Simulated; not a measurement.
# Sr on Al(100): change of the work function, part 2 of 5

Aim: the work function of Al(100) at several coverages of Sr (hollow site), and the dipole that each adsorbate carries.

Plane-wave DFT, r2SCAN, built-in PAW (the session's first sound run).

So far, work function, upper face (eV): step 2 (the clean slab) 4.40.

**3. The covered slab, k-mesh 3×3×1, coverage 0.0625 ML**

System of this step: Sr/Al(100). The cell holds 65 atoms: 64 Al and 1 Sr. Its edges and angles: a = 11.455 Å, b = 11.455 Å, c = 26.744 Å, α = 90.0°, β = 90.0°, γ = 90.0°. Vacuum lies along c.

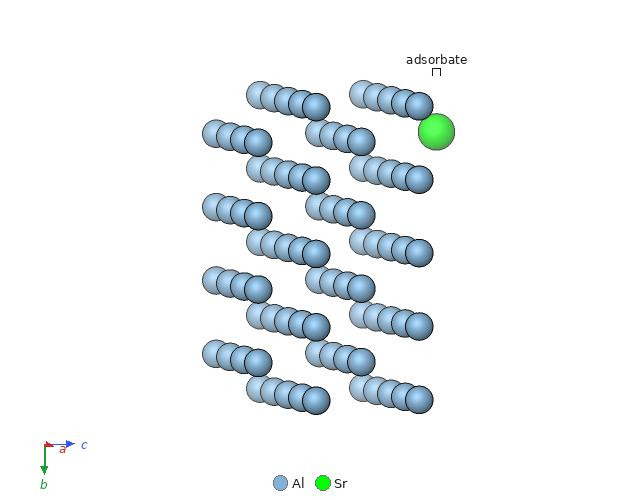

The cell of this step (aluminium light blue, strontium green). Some periodic images of atoms are drawn too.

The clean slab as it ended is repeated in the plane and the adsorbate is set on one face; the cell's size fixes the coverage, and the k-mesh shrinks with it to keep the sampling density about even. Adsorbate and upper layers relax, since the dipole depends on the height.

The input, input.yaml:

```yaml
crystal:
  lattice:
    - [11.4551298552, 0.0, 0.0]
    - [0.0, 11.4551298552, 0.0]
    - [0.0, 0.0, 26.7442541954]
  atoms:
    - { symbol: Al, position: [0.125, 0.125, 0.3365208816] }
    - { symbol: Al, position: [0.0, 0.0, 0.41223808] }
    - { symbol: Al, position: [0.125, 0.125, 0.4896053322] }
    - { symbol: Al, position: [0.0, 0.0, 0.565199976] }
    - { symbol: Al, position: [0.125, 0.375, 0.3365208816] }
    - { symbol: Al, position: [0.0, 0.25, 0.41223808] }
    - { symbol: Al, position: [0.125, 0.375, 0.4896053322] }
    - { symbol: Al, position: [0.0, 0.25, 0.565199976] }
    - { symbol: Al, position: [0.125, 0.625, 0.3365208816] }
    - { symbol: Al, position: [0.0, 0.5, 0.41223808] }
    - { symbol: Al, position: [0.125, 0.625, 0.4896053322] }
    - { symbol: Al, position: [0.0, 0.5, 0.565199976] }
    - { symbol: Al, position: [0.125, 0.875, 0.3365208816] }
    - { symbol: Al, position: [0.0, 0.75, 0.41223808] }
    - { symbol: Al, position: [0.125, 0.875, 0.4896053322] }
    - { symbol: Al, position: [0.0, 0.75, 0.565199976] }
    - { symbol: Al, position: [0.375, 0.125, 0.3365208816] }
    - { symbol: Al, position: [0.25, 0.0, 0.41223808] }
    - { symbol: Al, position: [0.375, 0.125, 0.4896053322] }
    - { symbol: Al, position: [0.25, 0.0, 0.565199976] }
    - { symbol: Al, position: [0.375, 0.375, 0.3365208816] }
    - { symbol: Al, position: [0.25, 0.25, 0.41223808] }
    - { symbol: Al, position: [0.375, 0.375, 0.4896053322] }
    - { symbol: Al, position: [0.25, 0.25, 0.565199976] }
    - { symbol: Al, position: [0.375, 0.625, 0.3365208816] }
    - { symbol: Al, position: [0.25, 0.5, 0.41223808] }
    - { symbol: Al, position: [0.375, 0.625, 0.4896053322] }
    - { symbol: Al, position: [0.25, 0.5, 0.565199976] }
    - { symbol: Al, position: [0.375, 0.875, 0.3365208816] }
    - { symbol: Al, position: [0.25, 0.75, 0.41223808] }
    - { symbol: Al, position: [0.375, 0.875, 0.4896053322] }
    - { symbol: Al, position: [0.25, 0.75, 0.565199976] }
    - { symbol: Al, position: [0.625, 0.125, 0.3365208816] }
    - { symbol: Al, position: [0.5, 0.0, 0.41223808] }
    - { symbol: Al, position: [0.625, 0.125, 0.4896053322] }
    - { symbol: Al, position: [0.5, 0.0, 0.565199976] }
    - { symbol: Al, position: [0.625, 0.375, 0.3365208816] }
    - { symbol: Al, position: [0.5, 0.25, 0.41223808] }
    - { symbol: Al, position: [0.625, 0.375, 0.4896053322] }
    - { symbol: Al, position: [0.5, 0.25, 0.565199976] }
    - { symbol: Al, position: [0.625, 0.625, 0.3365208816] }
    - { symbol: Al, position: [0.5, 0.5, 0.41223808] }
    - { symbol: Al, position: [0.625, 0.625, 0.4896053322] }
    - { symbol: Al, position: [0.5, 0.5, 0.565199976] }
    - { symbol: Al, position: [0.625, 0.875, 0.3365208816] }
    - { symbol: Al, position: [0.5, 0.75, 0.41223808] }
    - { symbol: Al, position: [0.625, 0.875, 0.4896053322] }
    - { symbol: Al, position: [0.5, 0.75, 0.565199976] }
    - { symbol: Al, position: [0.875, 0.125, 0.3365208816] }
    - { symbol: Al, position: [0.75, 0.0, 0.41223808] }
    - { symbol: Al, position: [0.875, 0.125, 0.4896053322] }
    - { symbol: Al, position: [0.75, 0.0, 0.565199976] }
    - { symbol: Al, position: [0.875, 0.375, 0.3365208816] }
    - { symbol: Al, position: [0.75, 0.25, 0.41223808] }
    - { symbol: Al, position: [0.875, 0.375, 0.4896053322] }
    - { symbol: Al, position: [0.75, 0.25, 0.565199976] }
    - { symbol: Al, position: [0.875, 0.625, 0.3365208816] }
    - { symbol: Al, position: [0.75, 0.5, 0.41223808] }
    - { symbol: Al, position: [0.875, 0.625, 0.4896053322] }
    - { symbol: Al, position: [0.75, 0.5, 0.565199976] }
    - { symbol: Al, position: [0.875, 0.875, 0.3365208816] }
    - { symbol: Al, position: [0.75, 0.75, 0.41223808] }
    - { symbol: Al, position: [0.875, 0.875, 0.4896053322] }
    - { symbol: Al, position: [0.75, 0.75, 0.565199976] }
    - { symbol: Sr, position: [0.125, 0.125, 0.6634791184] }
kpoints:
  mp_grid: { grid: [3, 3, 1] }
hamiltonian:
  xc: r2scan
scf:
  occupations: { method: fermi_dirac, width: 0.1 }
  convergence: { dr2_threshold: 1.0e-08 }
efield:
  axis: 3
  dipole_correction: true
  ramp_position: 0.97
  ramp_width: 0.06
relax:
  f_tol: 0.02
  max_steps: 60
  constraints:
    - { sites: [0, 1, 4, 5, 8, 9, 12, 13, 16, 17, 20, 21, 24, 25, 28, 29, 32, 33, 36, 37, 40, 41, 44, 45, 48, 49, 52, 53, 56, 57, 60, 61] }
output:
  bader: true
  write_potential: true
  write_density: true
  volumetric_format: npy
```

Run with:

```console
$ dft run input.yaml --threads 4 --pin off --max-ram 12288MiB --backend cpu --events-out ev --progress --plain --runs-dir out
```

Numbers of over 12 decimals in the logs are rounded to 6 here.

The program printed:

```text
[...]
Crystal: 65 atoms, lattice volume = 3509.381 Å³
Basis set: ecut = 500 eV, 89009 PW (Γ), exchange–correlation on 360×360×800 points (64 copies of the dense FFT grid, shifted against one another)
Bands: 166, of which v1, the nominal top of the filled ones, is band 101 counted from 1 (100 counted from 0)
Symmetry: 8 space group operations
[...]
k-points: 3 of 9
[...]
SCF iter   1: F=—  HF=-38123.765547 eV  |F-HF|=—  |Δ(HF+E_count)|=         —  Δρ=2.41e-3  dr2=2.12e0  dr2_τ=2.14e-1  ethr=1.77e-3  p=0.769 e·Å  D=3.96e-2 V/Å  ΔV_dip=-1.06 eV  dr2_dipole=6.89e-1  V_vac-E_F(+/−)=3.04/4.10 eV  ⟨swp⟩=15.0  Hψ=3901  notcnv=0  defer=13
[...]
SCF iter   9: F=-38124.119291 eV  HF=-38124.119291 eV  |F-HF|=6.55e-10  |Δ(HF+E_count)|=   2.00e-8  Δρ=1.52e-7  dr2=2.01e-9  dr2_τ=2.01e-11  ethr=4.95e-12  p=1.340 e·Å  D=6.91e-2 V/Å  ΔV_dip=-1.85 eV  dr2_dipole=1.06e-10  V_vac-E_F(+/−)=2.54/4.38 eV  ⟨swp⟩=12.0  Hψ=3714  notcnv=0
SCF 1 converged in 9 iterations: F = -38124.119291 eV  dr2 = 2.01e-9
[...]
relax step   1: F+E_penalty+E_count = -38124.11929070 eV  Δ(F+E_penalty+E_count) = +0.000e0 eV  max|allowed force component| = 6.380e-1 eV/Å  Δτ_max = 0.0000 Å  (9 SCF iters, accepted)
[...]
SCF iter   1: F=—  HF=-38124.150816 eV  |F-HF|=—  |Δ(HF+E_count)|=         —  Δρ=1.73e-3  dr2=5.60e-1  dr2_τ=1.23e0  ethr=4.45e-4  p=1.340 e·Å  D=6.91e-2 V/Å  ΔV_dip=-1.85 eV  dr2_dipole=2.84e-2  V_vac-E_F(+/−)=2.56/4.41 eV  ⟨swp⟩=1.3  Hψ=2425  notcnv=0  defer=18
[...]
eigensolver tolerance schedule: the retry pair's looser diagonalisation over-reported the residual by 0.60 of it (diagonalisation noise at 0.11 of the residual, at the tolerance the schedule requests for it); recorded, not acted on — ethr = c·dr2/N_el stays at c = 1.0e-1
[...]
SCF iter   2: F=—  HF=-38124.391283 eV  |F-HF|=—  |Δ(HF+E_count)|=   2.40e-1  Δρ=6.19e-4  dr2=5.59e-2  dr2_τ=2.71e-3  ethr=2.77e-4  p=1.303 e·Å  D=6.72e-2 V/Å  ΔV_dip=-1.80 eV  dr2_dipole=9.25e-3  V_vac-E_F(+/−)=2.59/4.39 eV  ⟨swp⟩=4.3  Hψ=1029  notcnv=0  defer=19
[...]
SCF iter   9: F=-38124.388772 eV  HF=-38124.388772 eV  |F-HF|=1.13e-9  |Δ(HF+E_count)|=   1.56e-8  Δρ=1.25e-7  dr2=1.65e-9  dr2_τ=2.39e-11  ethr=4.95e-12  p=1.271 e·Å  D=6.56e-2 V/Å  ΔV_dip=-1.75 eV  dr2_dipole=6.06e-13  V_vac-E_F(+/−)=2.64/4.39 eV  ⟨swp⟩=11.7  Hψ=3738  notcnv=0
SCF 2 converged in 9 iterations: F = -38124.388772 eV  dr2 = 1.65e-9
relax step   2: F+E_penalty+E_count = -38124.38877228 eV  Δ(F+E_penalty+E_count) = -2.695e-1 eV  max|allowed force component| = 1.964e-1 eV/Å  Δτ_max = 0.1998 Å  (9 SCF iters, accepted)
SCF iter   1: F=—  HF=-38124.208557 eV  |F-HF|=—  |Δ(HF+E_count)|=         —  Δρ=1.18e-3  dr2=3.32e-1  dr2_τ=4.93e-1  ethr=1.41e-3  p=1.271 e·Å  D=6.56e-2 V/Å  ΔV_dip=-1.75 eV  dr2_dipole=3.43e-2  V_vac-E_F(+/−)=2.64/4.40 eV  ⟨swp⟩=5.0  Hψ=1529  notcnv=0  defer=24
[...]
SCF iter   8: F=-38124.436042 eV  HF=-38124.436042 eV  |F-HF|=5.97e-10  |Δ(HF+E_count)|=   3.75e-8  Δρ=3.35e-7  dr2=7.11e-9  dr2_τ=5.84e-10  ethr=4.95e-12  p=1.225 e·Å  D=6.32e-2 V/Å  ΔV_dip=-1.69 eV  dr2_dipole=3.93e-11  V_vac-E_F(+/−)=2.70/4.39 eV  ⟨swp⟩=10.3  Hψ=4323  notcnv=0
SCF 3 converged in 8 iterations: F = -38124.436042 eV  dr2 = 7.11e-9
relax step   3: F+E_penalty+E_count = -38124.43604162 eV  Δ(F+E_penalty+E_count) = -4.727e-2 eV  max|allowed force component| = 3.061e-2 eV/Å  Δτ_max = 0.1244 Å  (8 SCF iters, accepted)
SCF iter   1: F=—  HF=-38124.434252 eV  |F-HF|=—  |Δ(HF+E_count)|=         —  Δρ=1.23e-4  dr2=3.00e-3  dr2_τ=4.88e-3  ethr=2.19e-5  p=1.225 e·Å  D=6.32e-2 V/Å  ΔV_dip=-1.69 eV  dr2_dipole=4.94e-5  V_vac-E_F(+/−)=2.70/4.39 eV  ⟨swp⟩=3.0  Hψ=1155  notcnv=0  defer=29
[...]
SCF iter   7: F=-38124.437220 eV  HF=-38124.437220 eV  |F-HF|=1.35e-9  |Δ(HF+E_count)|=   1.78e-8  Δρ=1.32e-7  dr2=1.32e-9  dr2_τ=3.93e-11  ethr=4.95e-12  p=1.229 e·Å  D=6.34e-2 V/Å  ΔV_dip=-1.69 eV  dr2_dipole=2.25e-12  V_vac-E_F(+/−)=2.70/4.39 eV  ⟨swp⟩=11.7  Hψ=3794  notcnv=0
SCF 4 converged in 7 iterations: F = -38124.437220 eV  dr2 = 1.32e-9
relax step   4: F+E_penalty+E_count = -38124.43721984 eV  Δ(F+E_penalty+E_count) = -1.178e-3 eV  max|allowed force component| = 3.572e-3 eV/Å  Δτ_max = 0.0124 Å  (7 SCF iters, accepted)
NSCF: frozen V_eff on 3 k-points
[...]
SCF iter   2: F=-38124.437220 eV  HF=-38124.437220 eV  |F-HF|=4.37e-11  |Δ(HF+E_count)|=   1.55e-9  Δρ=5.50e-8  dr2=3.72e-10  dr2_τ=3.44e-12  ethr=1.00e-12  p=1.229 e·Å  D=6.34e-2 V/Å  ΔV_dip=-1.69 eV  dr2_dipole=7.50e-13  V_vac-E_F(+/−)=2.70/4.39 eV  ⟨swp⟩=9.0  Hψ=3079  notcnv=0
SCF 5 converged in 2 iterations: F = -38124.437220 eV  dr2 = 3.72e-10
[...]
SCF converged after 2 iterations
Free energy (F): -38124.437220 eV
[...]
Internal energy: -38123.531845 eV  (E = F + TS)
E sigma→0 (E₀):  -38123.984533 eV
Entropy (-TS):   -0.905375 eV (-13.929 meV/atom)
Fermi energy:    0.083845 eV
Dipole field:    D = 0.063370 V/Å  (p = 1.229004 e·Å, saw-weighted, corrected)
Work function:   Φ+ = 2.6952 eV   Φ− = 4.3900 eV
[...]
--- Forces (eV/Å), atoms counted from 1 ---
  atom   1  Al    -0.00000000     0.00000000     0.11743534
  atom   2  Al    -0.00512316    -0.00512316    -0.02588632
  atom   3  Al     0.00000000     0.00000000     0.00357537
  atom   4  Al    -0.00230548    -0.00230548    -0.00103181
  atom   5  Al     0.00000000     0.02809507     0.07033428
  atom   6  Al    -0.00512316     0.00512316    -0.02588632
  atom   7  Al     0.00000000     0.00024530     0.00000896
  atom   8  Al    -0.00230548     0.00230548    -0.00103181
  atom   9  Al     0.00000000     0.00000000     0.04465753
  atom  10  Al    -0.00692364    -0.00265957    -0.05621787
  atom  11  Al     0.00000000     0.00000000     0.00092580
  atom  12  Al     0.00016959    -0.00058642    -0.00011922
  atom  13  Al     0.00000000    -0.02809507     0.07033428
  atom  14  Al    -0.00692364     0.00265957    -0.05621787
  atom  15  Al     0.00000000    -0.00024530     0.00000896
  atom  16  Al     0.00016959     0.00058642    -0.00011922
  atom  17  Al     0.02809507     0.00000000     0.07033428
  atom  18  Al     0.00512316    -0.00512316    -0.02588632
  atom  19  Al     0.00024530     0.00000000     0.00000896
  atom  20  Al     0.00230548    -0.00230548    -0.00103181
  atom  21  Al     0.00865762     0.00865762     0.04877014
  atom  22  Al     0.00512316     0.00512316    -0.02588632
  atom  23  Al     0.00041808     0.00041808    -0.00048137
  atom  24  Al     0.00230548     0.00230548    -0.00103181
  atom  25  Al    -0.00526161     0.00000000     0.03999711
  atom  26  Al     0.00692364    -0.00265957    -0.05621787
  atom  27  Al     0.00051325     0.00000000     0.00109095
  atom  28  Al    -0.00016959    -0.00058642    -0.00011922
  atom  29  Al     0.00865762    -0.00865762     0.04877014
  atom  30  Al     0.00692364     0.00265957    -0.05621787
  atom  31  Al     0.00041808    -0.00041808    -0.00048137
  atom  32  Al    -0.00016959     0.00058642    -0.00011922
  atom  33  Al     0.00000000     0.00000000     0.04465753
  atom  34  Al    -0.00265957    -0.00692364    -0.05621787
  atom  35  Al     0.00000000     0.00000000     0.00092580
  atom  36  Al    -0.00058642     0.00016959    -0.00011922
  atom  37  Al     0.00000000    -0.00526161     0.03999711
  atom  38  Al    -0.00265957     0.00692364    -0.05621787
  atom  39  Al     0.00000000     0.00051325     0.00109095
  atom  40  Al    -0.00058642    -0.00016959    -0.00011922
[...]
atom  54  Al     0.00265957     0.00692364    -0.05621787
  atom  55  Al    -0.00041808     0.00041808    -0.00048137
  atom  56  Al     0.00058642    -0.00016959    -0.00011922
  atom  57  Al     0.00526161     0.00000000     0.03999711
  atom  58  Al    -0.00451920     0.00451920    -0.08452647
  atom  59  Al    -0.00051325     0.00000000     0.00109095
  atom  60  Al    -0.00005163     0.00005163    -0.00009789
  atom  61  Al    -0.00865762    -0.00865762     0.04877014
  atom  62  Al    -0.00451920    -0.00451920    -0.08452647
  atom  63  Al    -0.00041808    -0.00041808    -0.00048137
  atom  64  Al    -0.00005163    -0.00005163    -0.00009789
  atom  65  Sr     0.00000000     0.00000000     0.00055102
  max |Σ_I F_I| component: 7.86e-6 eV/Å
--- Band table (eV) ---
  k-point 0: bands = [... 97 lower, 0.0668, 0.0980, 0.1463, 0.1555, 0.1654, 0.1654, 0.3847, 0.4311, ... 61 higher]
  k-point 1: bands = [... 97 lower, -0.1536, -0.1190, -0.1088, 0.0374, 0.0852, 0.1094, 0.1284, 0.1794, ... 61 higher]
  k-point 2: bands = [... 97 lower, -0.3191, -0.0624, 0.0217, 0.0971, 0.2076, 0.2110, 0.3505, 0.3590, ... 61 higher]
--- Relaxed structure (4 steps of the walk, 4 accepted, 0 SCFs on fresh bases) ---
  F+E_penalty+E_count = -38124.43721984 eV   max|allowed force component| = 3.572e-3 eV/Å
  atoms:
    - { symbol: Al, position: [0.125, 0.125, 0.336521] }
    - { symbol: Al, position: [0.0, 0.0, 0.41223808] }
    - { symbol: Al, position: [0.125, 0.125, 0.486564] }
    - { symbol: Al, position: [-0.00316309, -0.00316309, 0.559478] }
    - { symbol: Al, position: [0.125, 0.375, 0.336521] }
    - { symbol: Al, position: [0.0, 0.25, 0.41223808] }
    - { symbol: Al, position: [0.125, 0.375403, 0.485866] }
    - { symbol: Al, position: [-0.00316309, 0.253163, 0.559478] }
    - { symbol: Al, position: [0.125, 0.625, 0.336521] }
    - { symbol: Al, position: [0.0, 0.5, 0.41223808] }
    - { symbol: Al, position: [0.125, 0.625, 0.485696] }
    - { symbol: Al, position: [-0.000182433, 0.501677, 0.560637] }
    - { symbol: Al, position: [0.125, 0.875, 0.336521] }
    - { symbol: Al, position: [0.0, 0.75, 0.41223808] }
    - { symbol: Al, position: [0.125, 0.874597, 0.485866] }
    - { symbol: Al, position: [-0.000182433, 0.748323, 0.560637] }
    - { symbol: Al, position: [0.375, 0.125, 0.336521] }
    - { symbol: Al, position: [0.25, 0.0, 0.41223808] }
    - { symbol: Al, position: [0.375403, 0.125, 0.485866] }
    - { symbol: Al, position: [0.253163, -0.00316309, 0.559478] }
    - { symbol: Al, position: [0.375, 0.375, 0.336521] }
    - { symbol: Al, position: [0.25, 0.25, 0.41223808] }
    - { symbol: Al, position: [0.375591, 0.375591, 0.485791] }
    - { symbol: Al, position: [0.253163, 0.253163, 0.559478] }
    - { symbol: Al, position: [0.375, 0.625, 0.336521] }
    - { symbol: Al, position: [0.25, 0.5, 0.41223808] }
    - { symbol: Al, position: [0.375366, 0.625, 0.485796] }
    - { symbol: Al, position: [0.250182, 0.501677, 0.560637] }
    - { symbol: Al, position: [0.375, 0.875, 0.336521] }
    - { symbol: Al, position: [0.25, 0.75, 0.41223808] }
    - { symbol: Al, position: [0.375591, 0.874409, 0.485791] }
    - { symbol: Al, position: [0.250182, 0.748323, 0.560637] }
    - { symbol: Al, position: [0.625, 0.125, 0.336521] }
    - { symbol: Al, position: [0.5, 0.0, 0.41223808] }
    - { symbol: Al, position: [0.625, 0.125, 0.485696] }
    - { symbol: Al, position: [0.501677, -0.000182433, 0.560637] }
    - { symbol: Al, position: [0.625, 0.375, 0.336521] }
    - { symbol: Al, position: [0.5, 0.25, 0.41223808] }
    - { symbol: Al, position: [0.625, 0.375366, 0.485796] }
    - { symbol: Al, position: [0.501677, 0.250182, 0.560637] }
[...]
- { symbol: Al, position: [0.875, 0.375, 0.336521] }
    - { symbol: Al, position: [0.75, 0.25, 0.41223808] }
    - { symbol: Al, position: [0.874409, 0.375591, 0.485791] }
    - { symbol: Al, position: [0.748323, 0.250182, 0.560637] }
    - { symbol: Al, position: [0.875, 0.625, 0.336521] }
    - { symbol: Al, position: [0.75, 0.5, 0.41223808] }
    - { symbol: Al, position: [0.874634, 0.625, 0.485796] }
    - { symbol: Al, position: [0.749857, 0.500143, 0.560661] }
    - { symbol: Al, position: [0.875, 0.875, 0.336521] }
    - { symbol: Al, position: [0.75, 0.75, 0.41223808] }
    - { symbol: Al, position: [0.874409, 0.874409, 0.485791] }
    - { symbol: Al, position: [0.749857, 0.749857, 0.560661] }
    - { symbol: Sr, position: [0.125, 0.125, 0.651820] }
--- Bader charges: 65 sites ---
  site symbol  charge [e]  shift [e]
     0     Al      0.0125     0.0000
     1     Al     -0.0073     0.0000
     2     Al     -0.0218     0.0000
     3     Al     -0.2331     0.0000
     4     Al      0.0088     0.0000
     5     Al     -0.0073     0.0000
     6     Al     -0.0178     0.0000
     7     Al     -0.2331     0.0000
     8     Al      0.0120     0.0000
     9     Al     -0.0028     0.0000
    10     Al     -0.0194     0.0000
    11     Al     -0.0323     0.0000
    12     Al      0.0088     0.0000
    13     Al     -0.0028     0.0000
    14     Al     -0.0178     0.0000
    15     Al     -0.0323     0.0000
    16     Al      0.0088     0.0000
    17     Al     -0.0073     0.0000
    18     Al     -0.0178     0.0000
    19     Al     -0.2331     0.0000
    20     Al      0.0058     0.0000
    21     Al     -0.0073     0.0000
    22     Al      0.0161     0.0000
    23     Al     -0.2331     0.0000
    24     Al      0.0056     0.0000
    25     Al     -0.0028     0.0000
    26     Al     -0.0044     0.0000
    27     Al     -0.0323     0.0000
    28     Al      0.0058     0.0000
    29     Al     -0.0028     0.0000
    30     Al      0.0162     0.0000
    31     Al     -0.0323     0.0000
    32     Al      0.0120     0.0000
    33     Al     -0.0028     0.0000
    34     Al     -0.0194     0.0000
    35     Al     -0.0323     0.0000
    36     Al      0.0056     0.0000
    37     Al     -0.0028     0.0000
    38     Al     -0.0044     0.0000
    39     Al     -0.0323     0.0000
[...]
53     Al     -0.0028     0.0000
    54     Al      0.0162     0.0000
    55     Al     -0.0323     0.0000
    56     Al      0.0056     0.0000
    57     Al     -0.0111     0.0000
    58     Al     -0.0044     0.0000
    59     Al     -0.0171     0.0000
    60     Al      0.0058     0.0000
    61     Al     -0.0111     0.0000
    62     Al      0.0162     0.0000
    63     Al     -0.0171     0.0000
    64     Sr      1.3150     0.0000
  estimated error of the sums over rays = 3.2e-4 e
```

Wall time 15 min (4 threads of Arm Neoverse V1, shared host); peak memory 9.1 GiB.

Step by step:

```csv
step,energy less that of the first step (eV),largest force component (eV/Å)
1,0.0000,0.6380
2,-0.2695,0.1964
3,-0.3168,0.0306
4,-0.3179,0.0036
```

The run keeps the 8 symmetry operations that it works with, so distortions that break them were not tested.

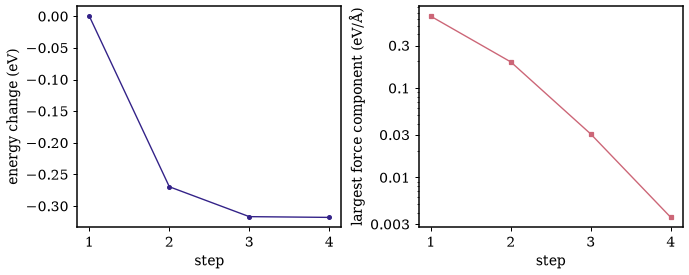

Energy and largest force along the relaxation.

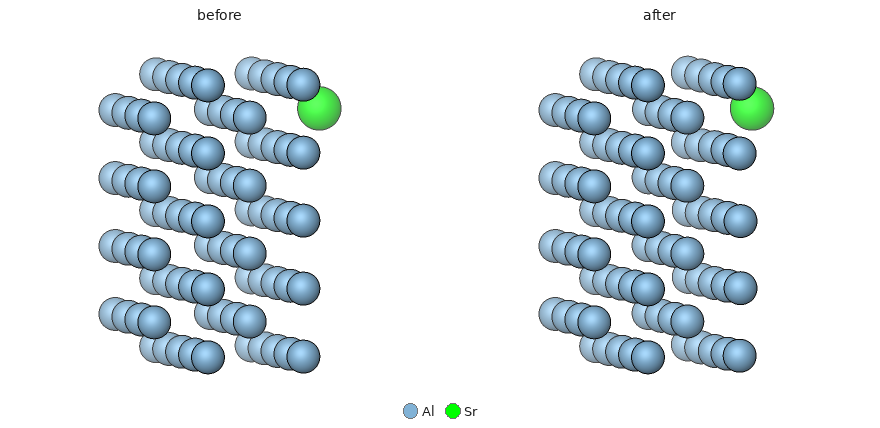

The structure before and after the relaxation, drawn at the same scale.

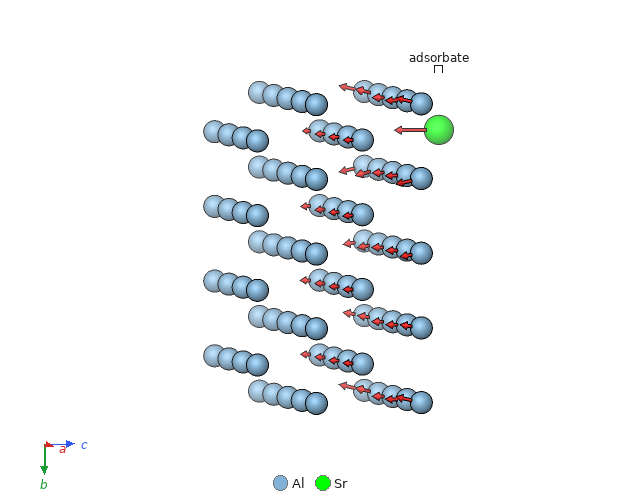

Displacements in the relaxation, exaggerated; the longest in the cell stands for 0.31 Å. Some periodic images of atoms are drawn too.

The atoms that moved most (Å):

```csv
atom,dx,dy,dz,length
Sr65,0.000,0.000,-0.312,0.312
Al24,0.036,0.036,-0.153,0.161
Al20,0.036,-0.036,-0.153,0.161
Al8,-0.036,0.036,-0.153,0.161
Al4,-0.036,-0.036,-0.153,0.161
Al12,-0.002,0.019,-0.122,0.124
Al40,0.019,0.002,-0.122,0.124
Al28,0.002,0.019,-0.122,0.124
```

This step gave:

| Property | Result |
| --- | --- |
| energy at zero smearing | -38123.9845 eV |
| work function, upper face | 2.695 eV |
| work function, lower face | 4.390 eV |
| dipole along the normal | 1.229 e·Å |
| step between the vacuum levels | -1.695 eV |

[end of part 2 of 5]

[Logs are printed without paths, hosts, clocks, repeated set-up lines and the standing remarks that a program may print on its own settings, such as how far it seeks lower states.]

[Hosts, paths, dates, database ids (printed as entryN), source tags and the programs' standing remarks are cut or masked in the printed files.]

[Maps of the electrostatic potential energy from the program leave out the sawtooth potential of an applied field or a dipole correction, so their vacuum need not be flat; planar profiles and work functions include it.]
